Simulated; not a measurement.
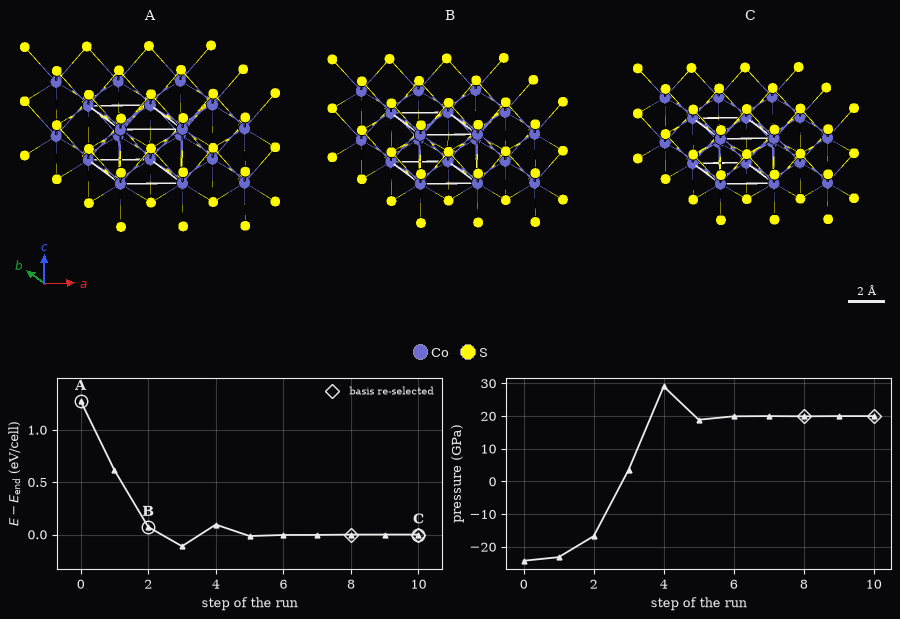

Frames of a relaxation of crystalline CoS (a generated structure, set up in P-6m2), marked on the history of the run. A ball-and-stick model of the cell of the calculation, repeated 2 × 2 × 1 with one cell outlined, seen from a free direction.

The run lets cell and atoms move.

Method: Kohn-Sham DFT of a periodic cell, LDA, built-in PAW.

Input file:
```yaml
crystal:
  lattice:
    - [3.45552284, 0.0, 0.0]
    - [-1.72776142, 2.99257056, 0.0]
    - [0.0, 0.0, 3.37241909]
  atoms:
    - { symbol: Co, position: [0.0, 0.0, 0.0], spin: 2.0 }
    - { symbol: S, position: [0.6666666667, 0.3333333333, 0.5] }
hamiltonian:
  xc: lda
  pseudopotentials: { kind: paw }
magnetization:
  spin_polarized: true
kpoints:
  mp_grid: { grid: [7, 7, 6] }
scf:
  occupations: { method: fermi_dirac, width: 0.05 }
output:
  forces: true
  stress: true
  eigenvalues: true
relax:
  f_tol: 0.01
  max_steps: 40
  cell: { stress_tol: 0.05, p_target: 20.0 }
```

Command:
```bash
dft run input.yaml --threads 2 --pin off --max-ram 5632MiB --backend cpu --events-out ev --progress --plain --runs-dir out
```

> Describe the path.

The atoms keep their places relative to the cell (all moves are under 0.005 Å). The volume changes by −38.1 %, with a = b 3.456 → 2.982 Å (−13.7 %), c 3.372 → 2.802 Å (−16.9 %). Among the contacts that change: S–S 3.372 → 2.802 Å, Co–S 2.612 → 2.220 Å. Bond angles that change, for instance: Co–S–Co 80.4° → 78.3°, S–Co–S 80.4° → 78.3°. The space group stays P-6m2 (No. 187). After 8 accepted moves (10 points after the start) the energy has fallen by 1.277 eV per cell of the calculation. With the target pressure of 20 GPa, the enthalpy E + pV changes by −2.936 eV per cell of the calculation. All forces vanish by symmetry, so only the cell relaxes. Pressure: −24.24 GPa at the start and 20.00 GPa at the end. At 2 points the geometry stayed and the basis and grid were re-selected for the new cell (energy shift of 2.8 meV per cell of the calculation at most each time). The program noted that the starting moments weren't kept. From step 0 to 2: volume −23.6 %, energy −1.204 eV per cell of the calculation. From step 2 to 10: volume −19.1 %, energy −72.5 meV per cell of the calculation.

Limits of the set-up: only the magnetic order of this start and cell was tried (total moment 0.1 μB per cell).

Cost: the LDA cell relaxation behind this (2 atoms in its input) took 34 s on 2 threads of Intel Xeon Platinum 8175M (Skylake/Cascade Lake), with a peak memory of 0.39 GiB. The host was shared with other jobs. The program was a development build.
